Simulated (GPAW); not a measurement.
**Si/Al(111): work function by functional and basis**

How far do functional and basis move the work function of Si/Al(111)?

Program: GPAW 26.7.0. Level of theory: GPAW, PAW setups; slab in vacuum, relaxation, in the first sound run; inputs show where later runs differ. Results are calculated unless marked as measured.

### Step 1. The structure

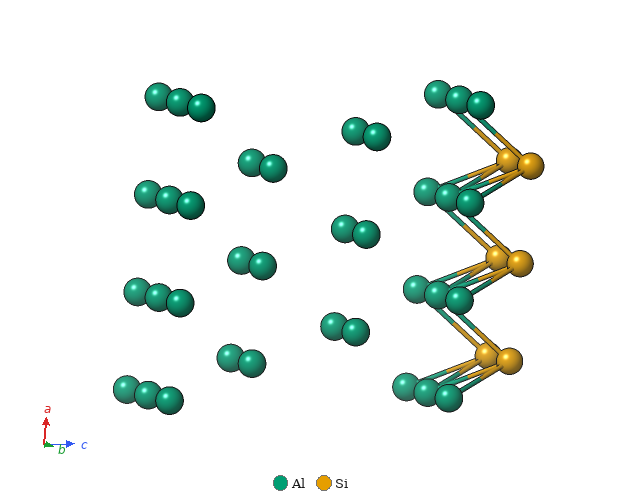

The starting structure, seen from the side, with the c axis across the page (aluminium teal, silicon orange). 3×2×1 cells are drawn. Bonds to atoms that aren't drawn are left out. Some periodic images of atoms are drawn too.

The cell holds 5 atoms: 4 Al and 1 Si. Its edges and angles: a = 2.864 Å, b = 2.864 Å, c = 26.804 Å, α = 90.0°, β = 90.0°, γ = 60.0°. Vacuum lies along c.

### Step 2. Relaxing the atoms

The atoms are relaxed first, since the surface dipole, and with it the work function, follows the positions of the outer layers. The lowest 2 atoms are held at bulk positions and keep their forces.

File run.py:

```python
import json
import numpy as np
from ase import Atoms
from ase.constraints import FixAtoms
from ase.optimize import BFGS
from gpaw import GPAW, PW

slab = Atoms(
    ['Al', 'Al', 'Al', 'Al', 'Si'],
    positions=[
        [0.00000, 0.00000, 9.00000],
        [1.43189, 0.82670, 11.33827],
        [2.86378, 1.65341, 13.67654],
        [0.00000, 0.00000, 16.01481],
        [1.43189, 0.82670, 17.80376]],
    cell=[[2.86378, 0.0, 0.0], [1.43189, 2.48011, 0.0], [0.0, 0.0, 26.80376]],
    pbc=[True, True, False])

slab.calc = GPAW(mode=PW(400), xc='PBE', kpts={'size': (13, 13, 1), 'gamma': True},
                 occupations={'name': 'fermi-dirac', 'width': 0.1}, nbands='200%',
                 convergence={'density': 1e-05}, maxiter=200,
                 poissonsolver={'dipolelayer': 'xy'},
                 symmetry={'tolerance': 1e-3, 'extra_ids': [1, 1, 0, 0, 0]}, txt='slab.txt')
result = {}
slab.set_constraint(FixAtoms([0, 1]))
path = []
opt = BFGS(slab, maxstep=0.2)
opt.attach(lambda: path.append((slab.get_potential_energy(), slab.positions.tolist(), slab.get_forces().tolist())))
result['relaxed'] = bool(opt.run(fmax=0.03, steps=40))
result['path'] = path
energy = slab.get_potential_energy()
fermi = slab.calc.get_fermi_level()
v = slab.calc.get_electrostatic_potential().mean((0, 1)) - fermi
n = slab.calc.get_pseudo_density().mean((0, 1))
L = slab.cell[2, 2]
z = np.arange(len(v)) * L / len(v)
low, high = slab.positions[:, 2].min(), slab.positions[:, 2].max()
below, above = np.interp([low - 6.8, high + 6.8], z, v)
slopes = [np.interp(x, z, np.gradient(v, z)) for x in (low - 6.8, high + 6.8)]
eps = np.array([[slab.calc.get_eigenvalues(k, s) for k in range(len(slab.calc.get_ibz_k_points()))]
                for s in range(slab.calc.get_number_of_spins())]) - fermi
top, bottom = eps[eps < 0].max(), eps[eps > 0].min()
dipole = slab.get_dipole_moment()[2]
print(f'energy {energy:.4f} eV, Fermi level {fermi:.4f} eV, dipole {dipole:.5f} e A')
print(f'potential 6.8 A off the faces, from the Fermi level: lower {below:.4f} eV, upper {above:.4f} eV')
print(f'slope of the potential there: lower {slopes[0]:.5f}, upper {slopes[1]:.5f} eV/A')
print(f'nearest levels on the mesh: {top:.4f} and {bottom:.4f} eV')
print('magnetic moment', round(slab.get_magnetic_moment(), 3))
result.update(energy=energy, fermi=fermi, dipole=dipole, below=below, above=above, slopes=slopes, edges=[top, bottom],
              z=z.tolist(), v=v.tolist(), n=n.tolist(), positions=slab.positions.tolist(),
              forces=slab.get_forces(apply_constraint=False).tolist(), moments=slab.get_magnetic_moments().tolist())
json.dump(result, open('result.json', 'w'))
```

Run with:

```
$ OMP_NUM_THREADS=1 OPENBLAS_NUM_THREADS=1 python run.py
```

The log of the run:

```text
Step          Energy          fmax
BFGS:    0      -18.861875        2.217354
BFGS:    1      -18.983415        1.698341
BFGS:    2      -19.180945        0.646488
BFGS:    3      -19.205943        0.457060
BFGS:    4      -19.213144        0.416121
BFGS:    5      -19.223259        0.371366
BFGS:    6      -19.230960        0.276272
BFGS:    7      -19.233913        0.142565
BFGS:    8      -19.234669        0.108886
BFGS:    9      -19.235224        0.115004
BFGS:   10      -19.236943        0.154875
BFGS:   11      -19.240124        0.193775
BFGS:   12      -19.244965        0.181249
BFGS:   13      -19.248598        0.113100
BFGS:   14      -19.249516        0.038264
BFGS:   15      -19.249628        0.005384
energy -19.2180 eV, Fermi level 0.7100 eV, dipole -0.01851 e A
potential 6.8 A off the faces, from the Fermi level: lower 4.1334 eV, upper 4.6036 eV
slope of the potential there: lower -0.00004, upper 0.00004 eV/A
nearest levels on the mesh: -0.0127 and 0.0607 eV
magnetic moment 0.0
```

Elapsed: 5.8 min, on 1 thread of Arm Neoverse V2, shared host; peak memory 0.2 GiB.

The steps of the relaxation:

```tsv
step	energy less that of the first step (eV)	largest force (eV/Å)
1	0.0000	2.2174
2	-0.1211	1.6983
3	-0.3201	0.6465
4	-0.3481	0.4571
5	-0.3563	0.4161
6	-0.3673	0.3714
7	-0.3755	0.2763
8	-0.3786	0.1426
9	-0.3793	0.1089
10	-0.3799	0.1150
11	-0.3816	0.1549
12	-0.3850	0.1938
13	-0.3902	0.1812
14	-0.3941	0.1131
15	-0.3950	0.0383
16	-0.3952	0.0054
```

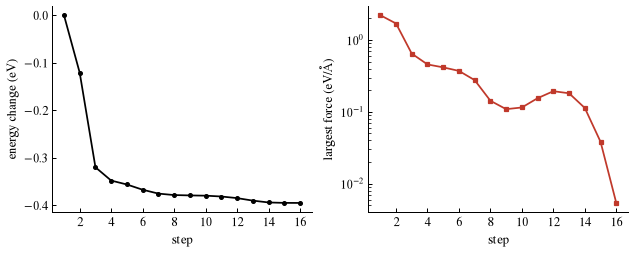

Energy and largest force along the relaxation.

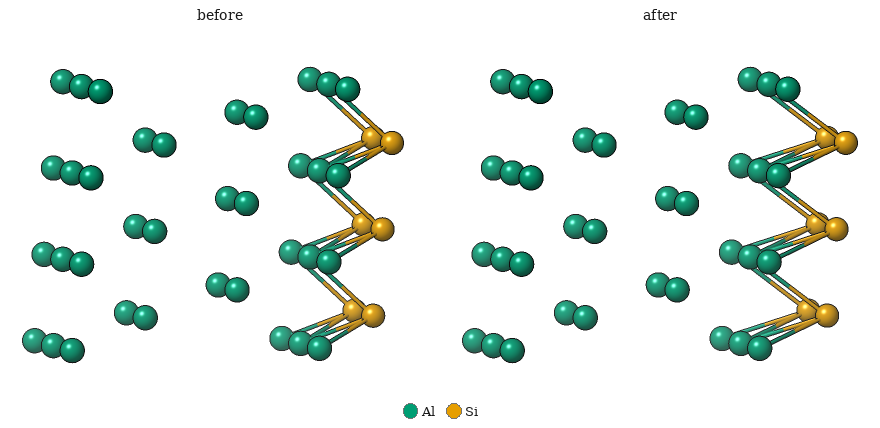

The structure before and after the relaxation, drawn at the same scale. Bonds to atoms that aren't drawn are left out.

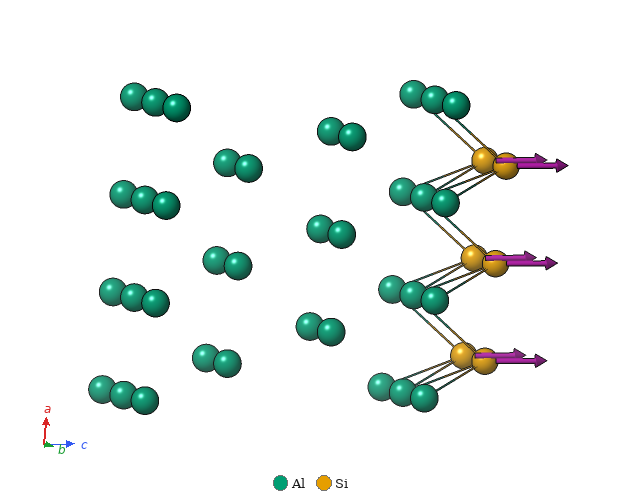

Displacements in the relaxation, exaggerated; the longest in the cell stands for 0.40 Å. Bonds to atoms that aren't drawn are left out. 3×2×1 cells are drawn. Some periodic images of atoms are drawn too.

The atoms that moved most (Å):

```tsv
atom	dx	dy	dz	length
Si5	0.000	0.000	0.396	0.396
Al4	0.000	0.000	0.006	0.006
```

Final coordinates:

```xyz
5
Lattice="2.8638 0.0000 0.0000 1.4319 2.4801 0.0000 0.0000 0.0000 26.8038" Properties=species:S:1:pos:R:3
Al    0.0000    0.0000    9.0000
Al    1.4319    0.8267   11.3383
Al    2.8638    1.6534   13.6787
Al    0.0000    0.0000   16.0206
Si    1.4319    0.8267   18.1998
```

Numbers from this step:

| Property | Result |
| --- | --- |
| dipole along the normal | -0.01851 e·Å |
| levels nearest the Fermi level on the mesh | -0.01269, 0.06074 eV from the Fermi level |
| upper work function | 4.604 eV |
| lower work function | 4.133 eV |

The electrostatic potential energy of an electron (without an applied field's), less the Fermi level, planar mean oscillates, so the rows of the table below give means over windows of 2.36 Å about each position, cut where the curve ends. Its maxima inside the range that stand out by 2 % of the span (Å: eV): 10.2: -0.446, 12.5: -0.454, 14.9: -0.483, 17.2: -1.22. Its minima: 9.0: -15.8, 11.4: -15.9, 13.7: -15.8, 16.0: -15.9, 18.2: -18.5.

Table of electrostatic potential energy of an electron (without an applied field's), less the Fermi level, planar mean by z; means over each step:

```tsv
z (Å)	electrostatic potential energy of an electron (without an applied field's), less the Fermi level, planar mean (eV)
1.18	4.15
3.54	4.13
5.90	4.06
8.26	-4.86
10.62	-7.07
12.98	-7.07
15.34	-7.11
17.70	-8.34
20.06	3.21
22.42	4.60
24.78	4.60
```

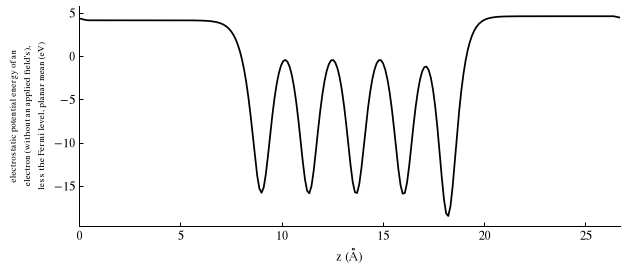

Electrostatic potential energy of an electron (without an applied field's), less the Fermi level, planar mean, plotted against z.

The pseudo valence density, planar mean oscillates, so the rows of the table below give means over windows of 1.18 Å about each position, cut where the curve ends. Its maxima inside the range that stand out by 2 % of the span (Å: e/Å³): 8.6: 0.189, 9.4: 0.197, 10.7: 0.199, 11.8: 0.199, 13.1: 0.198, 14.2: 0.199, 15.4: 0.200, 17.8: 0.282, 18.7: 0.268. Its minima: 9.0: 0.144, 10.1: 0.176, 11.4: 0.141, 12.4: 0.177, 13.7: 0.143, 14.8: 0.177, 16.1: 0.142, 18.2: 0.238.

Table of pseudo valence density, planar mean by z; means over each step:

```tsv
z (Å)	pseudo valence density, planar mean (e/Å³)
4.13	1.4e-5
5.31	2.7e-4
6.49	0.00506
7.67	0.0682
8.85	0.169
10.03	0.185
11.21	0.176
12.39	0.186
13.57	0.175
14.75	0.186
15.93	0.176
17.11	0.231
18.29	0.257
19.47	0.0902
20.65	0.00489
21.83	1.8e-4
23.01	8.1e-6
```

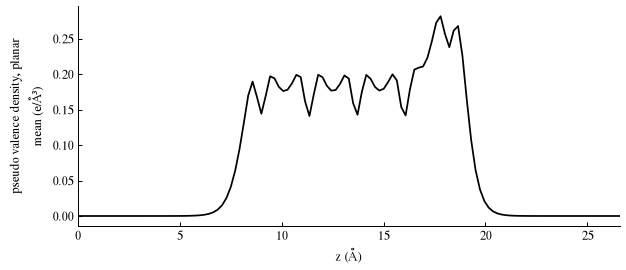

Pseudo valence density, planar mean, plotted against z.

The relaxation lowered the energy of the cell by 0.395 eV (energies extrapolated to zero smearing; the optimiser's log prints free energies). The largest force left on a free atom is 0.0054 eV/Å.

### Step 3. Plane waves, PBE

The work function is the vacuum plateau of the electrostatic potential less the Fermi level; a dipole layer lets the two faces have plateaus of their own.

This step: GPAW, PAW setups; slab in vacuum (GPAW 26.7.0).

run.py: that of step 2 with these lines changed.

```diff
@@ -3,4 +3,2 @@
 from ase import Atoms
-from ase.constraints import FixAtoms
-from ase.optimize import BFGS
 from gpaw import GPAW, PW
@@ -12,5 +10,5 @@
         [1.43189, 0.82670, 11.33827],
-        [2.86378, 1.65341, 13.67654],
-        [0.00000, 0.00000, 16.01481],
-        [1.43189, 0.82670, 17.80376]],
+        [2.86378, 1.65341, 13.67867],
+        [0.00000, 0.00000, 16.02057],
+        [1.43189, 0.82670, 18.19983]],
     cell=[[2.86378, 0.0, 0.0], [1.43189, 2.48011, 0.0], [0.0, 0.0, 26.80376]],
@@ -22,10 +20,4 @@
                  poissonsolver={'dipolelayer': 'xy'},
-                 symmetry={'tolerance': 1e-3, 'extra_ids': [1, 1, 0, 0, 0]}, txt='slab.txt')
+                 symmetry={'tolerance': 1e-3}, txt='slab.txt')
 result = {}
-slab.set_constraint(FixAtoms([0, 1]))
-path = []
-opt = BFGS(slab, maxstep=0.2)
-opt.attach(lambda: path.append((slab.get_potential_energy(), slab.positions.tolist(), slab.get_forces().tolist())))
-result['relaxed'] = bool(opt.run(fmax=0.03, steps=40))
-result['path'] = path
 energy = slab.get_potential_energy()
```

The log of the run:

```text
energy -19.2180 eV, Fermi level 0.7100 eV, dipole -0.01850 e A
potential 6.8 A off the faces, from the Fermi level: lower 4.1334 eV, upper 4.6036 eV
slope of the potential there: lower -0.00004, upper 0.00004 eV/A
nearest levels on the mesh: -0.0127 and 0.0607 eV
magnetic moment 0.0
```

Run time: 27 s. Hardware: 1 thread; peak memory 0.19 GiB.

Numbers from this step:

```
dipole along the normal : -0.01850 e·Å
```

The electrostatic potential energy of an electron (without an applied field's), less the Fermi level, planar mean oscillates, so the rows of the table below give means over windows of 2.36 Å about each position, cut where the curve ends. Its maxima inside the range that stand out by 2 % of the span (Å: eV): 10.2: -0.446, 12.5: -0.454, 14.9: -0.483, 17.2: -1.22. Its minima: 9.0: -15.8, 11.4: -15.9, 13.7: -15.8, 16.0: -15.9, 18.2: -18.5.

The electrostatic potential energy of an electron (without an applied field's), less the Fermi level, planar mean by z; means over each step:

```tsv
z (Å)	electrostatic potential energy of an electron (without an applied field's), less the Fermi level, planar mean (eV)
1.18	4.15
3.54	4.13
5.90	4.06
8.26	-4.86
10.62	-7.07
12.98	-7.07
15.34	-7.11
17.70	-8.34
20.06	3.21
22.42	4.60
24.78	4.60
```

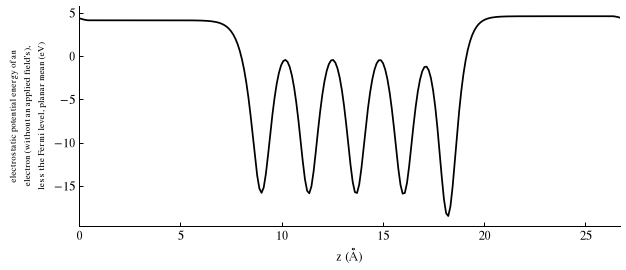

Electrostatic potential energy of an electron (without an applied field's), less the Fermi level, planar mean, plotted against z.

The pseudo valence density, planar mean oscillates, so the rows of the table below give means over windows of 1.18 Å about each position, cut where the curve ends. Its maxima inside the range that stand out by 2 % of the span (Å: e/Å³): 8.6: 0.189, 9.4: 0.197, 10.7: 0.199, 11.8: 0.199, 13.1: 0.198, 14.2: 0.199, 15.4: 0.200, 17.8: 0.282, 18.7: 0.268. Its minima: 9.0: 0.144, 10.1: 0.176, 11.4: 0.141, 12.4: 0.177, 13.7: 0.143, 14.8: 0.177, 16.1: 0.142, 18.2: 0.238.

Table of pseudo valence density, planar mean by z; means over each step:

```tsv
z (Å)	pseudo valence density, planar mean (e/Å³)
4.13	1.4e-5
5.31	2.7e-4
6.49	0.00506
7.67	0.0682
8.85	0.169
10.03	0.185
11.21	0.176
12.39	0.186
13.57	0.175
14.75	0.186
15.93	0.176
17.11	0.231
18.29	0.257
19.47	0.0902
20.65	0.00489
21.83	1.8e-4
23.01	8.0e-6
```

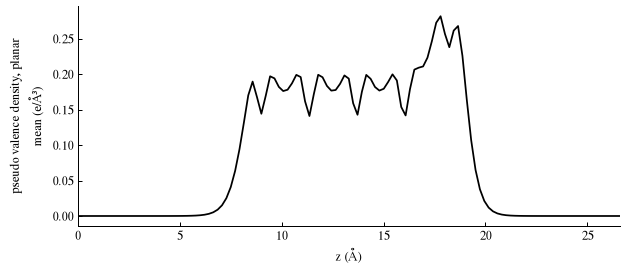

Pseudo valence density, planar mean, plotted against z.

Force by atom:

```tsv
atom	x (eV/Å)	y (eV/Å)	z (eV/Å)	size
Al1	0.0000	0.0000	-0.0713	0.0713
Al2	0.0000	0.0000	0.0753	0.0753
Al3	0.0000	0.0000	-0.0008	0.0008
Al4	0.0000	0.0000	-0.0053	0.0053
Si5	0.0000	0.0000	0.0022	0.0022
```

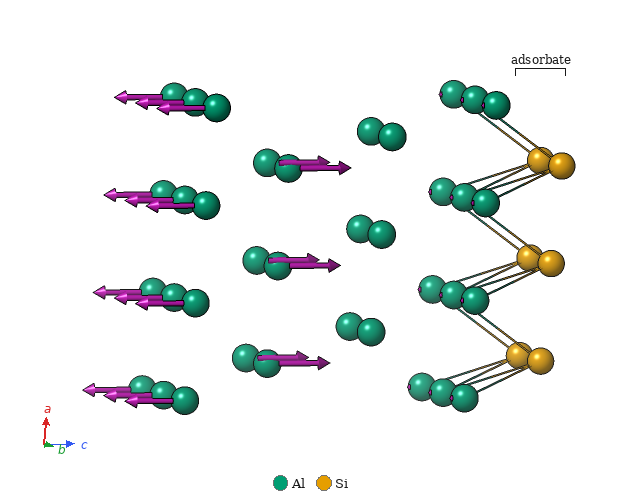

Force as arrows, the longest 0.0753 eV/Å. Bonds to atoms that aren't drawn are left out. 3×2×1 cells are drawn. Some periodic images of atoms are drawn too.

The potential is flat to 4.0e-5 eV/Å where it is read, so the vacuum is wide enough.

### Step 4. Self-consistent run: xc = "RPBE"

The same geometry under RPBE, to see how far the functional moves the levels against the vacuum.

run.py: that of step 3 with these lines changed.

```diff
@@ -16,3 +16,3 @@
 
-slab.calc = GPAW(mode=PW(400), xc='PBE', kpts={'size': (13, 13, 1), 'gamma': True},
+slab.calc = GPAW(mode=PW(400), xc='RPBE', kpts={'size': (13, 13, 1), 'gamma': True},
                  occupations={'name': 'fermi-dirac', 'width': 0.1}, nbands='200%',
```

The log of the run:

```text
energy -17.9612 eV, Fermi level 0.7926 eV, dipole -0.01869 e A
potential 6.8 A off the faces, from the Fermi level: lower 4.0595 eV, upper 4.5345 eV
slope of the potential there: lower -0.00004, upper 0.00004 eV/A
nearest levels on the mesh: -0.0069 and 0.0555 eV
magnetic moment 0.0
```

Run time: 27 s. Hardware: 1 thread; peak memory 0.19 GiB.

Numbers from this step:

```yaml
dipole_along_the_normal: -0.01869 e·Å
levels_nearest_the_fermi_level_on_the_mesh: -0.006873, 0.05549 eV from the Fermi level
upper_work_function: 4.535 eV
lower_work_function: 4.060 eV
```

The electrostatic potential energy of an electron (without an applied field's), less the Fermi level, planar mean oscillates, so the rows of the table below give means over windows of 2.36 Å about each position, cut where the curve ends. Its maxima inside the range that stand out by 2 % of the span (Å: eV): 10.2: -0.527, 12.5: -0.535, 14.9: -0.563, 17.2: -1.30. Its minima: 9.0: -15.9, 11.4: -16.0, 13.7: -16.0, 16.0: -16.0, 18.2: -18.6.

The electrostatic potential energy of an electron (without an applied field's), less the Fermi level, planar mean by z; means over each step:

```tsv
z (Å)	electrostatic potential energy of an electron (without an applied field's), less the Fermi level, planar mean (eV)
1.18	4.08
3.54	4.06
5.90	3.98
8.26	-4.95
10.62	-7.17
12.98	-7.18
15.34	-7.21
17.70	-8.42
20.06	3.14
22.42	4.53
24.78	4.53
```

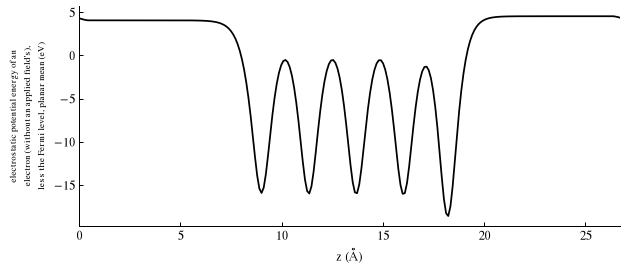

Electrostatic potential energy of an electron (without an applied field's), less the Fermi level, planar mean, plotted against z.

The pseudo valence density, planar mean oscillates, so the rows of the table below give means over windows of 1.18 Å about each position, cut where the curve ends. Its maxima inside the range that stand out by 2 % of the span (Å: e/Å³): 8.6: 0.189, 9.4: 0.196, 10.7: 0.199, 11.8: 0.198, 13.1: 0.198, 14.2: 0.198, 15.4: 0.199, 17.8: 0.281, 18.7: 0.268. Its minima: 9.0: 0.144, 10.1: 0.177, 11.4: 0.141, 12.4: 0.178, 13.7: 0.143, 14.8: 0.178, 16.1: 0.142, 18.2: 0.237.

Pseudo valence density, planar mean against z; means over each step:

```tsv
z (Å)	pseudo valence density, planar mean (e/Å³)
4.13	1.5e-5
5.31	2.8e-4
6.49	0.00498
7.67	0.0685
8.85	0.169
10.03	0.186
11.21	0.175
12.39	0.186
13.57	0.175
14.75	0.186
15.93	0.175
17.11	0.231
18.29	0.256
19.47	0.0906
20.65	0.00481
21.83	1.9e-4
23.01	8.7e-6
```

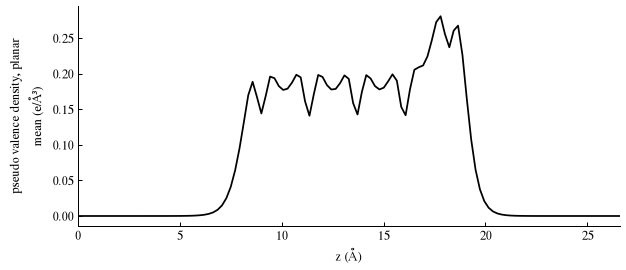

Pseudo valence density, planar mean, plotted against z.

Force by atom:

```tsv
atom	x (eV/Å)	y (eV/Å)	z (eV/Å)	size
Al1	0.000	0.000	-0.139	0.139
Al2	0.000	0.000	0.075	0.075
Al3	0.000	0.000	0.000	0.000
Al4	0.000	0.000	-0.007	0.007
Si5	0.000	0.000	0.071	0.071
```

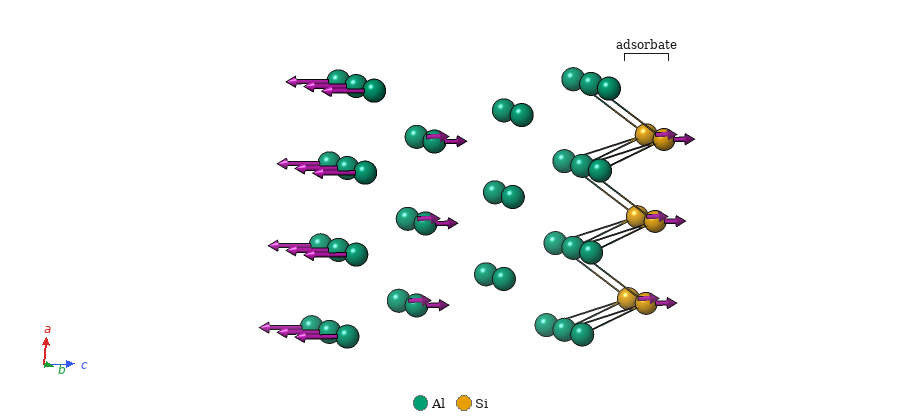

Force as arrows, the longest 0.139 eV/Å. Bonds to atoms that aren't drawn are left out. 3×2×1 cells are drawn. Some periodic images of atoms are drawn too.

The upper face's work function is 4.535 eV, against 4.604 eV in the first plane-wave PBE run at this geometry.

### Step 5. Self-consistent run: xc = "revPBE"

The same geometry under revPBE, to see how far the functional moves the levels against the vacuum.

run.py: that of step 4 with these lines changed.

```diff
@@ -16,3 +16,3 @@
 
-slab.calc = GPAW(mode=PW(400), xc='RPBE', kpts={'size': (13, 13, 1), 'gamma': True},
+slab.calc = GPAW(mode=PW(400), xc='revPBE', kpts={'size': (13, 13, 1), 'gamma': True},
                  occupations={'name': 'fermi-dirac', 'width': 0.1}, nbands='200%',
```

The log of the run:

```text
energy -18.1343 eV, Fermi level 0.7826 eV, dipole -0.01857 e A
potential 6.8 A off the faces, from the Fermi level: lower 4.0606 eV, upper 4.5326 eV
slope of the potential there: lower -0.00004, upper 0.00004 eV/A
nearest levels on the mesh: -0.0081 and 0.0564 eV
magnetic moment 0.0
```

Elapsed: 27 s, on 1 thread; peak memory 0.19 GiB.

This step gave:

```yaml
dipole_along_the_normal: -0.01857 e·Å
levels_nearest_the_fermi_level_on_the_mesh: -0.008093, 0.05638 eV from the Fermi level
upper_work_function: 4.533 eV
lower_work_function: 4.061 eV
```

The upper face's work function is 4.533 eV, against 4.604 eV in the first plane-wave PBE run at this geometry.

(Part 1 of 2 ends here.)

[Logs are printed without paths, hosts, clocks, repeated set-up lines and the standing remarks that a program may print on its own settings, such as how far it seeks lower states.]

[Hosts, paths, dates, database ids (printed as entryN), source tags and the programs' standing remarks are cut or masked in the printed files.]
